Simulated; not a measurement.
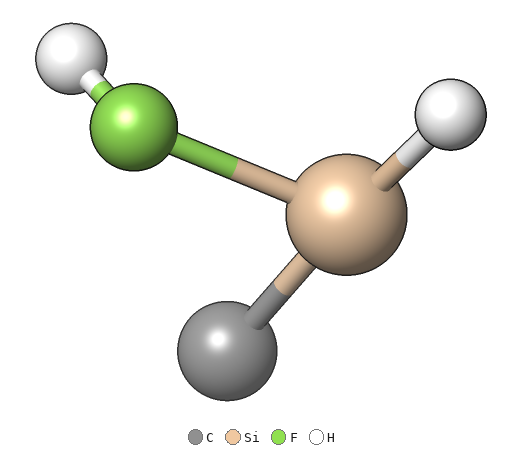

(Drawn from a calculation with the program.)

A ball-and-stick model of a molecule.

State: charge +1, singlet.

Q: What is the molecular formula?

A: CH2FSi(+), 5 atoms: 1 carbon, 2 hydrogen, 1 fluorine and 1 silicon.

Q: How many bonds of each kind are drawn?

A: 1 C–Si, 1 F–Si, 1 F–H, 1 Si–H. Sticks follow a distance rule.

The run behind this (5 atoms in its input) took 14 s (wall time) on 2 threads of Arm Neoverse V2. The host was shared with other jobs. The program was a development build.
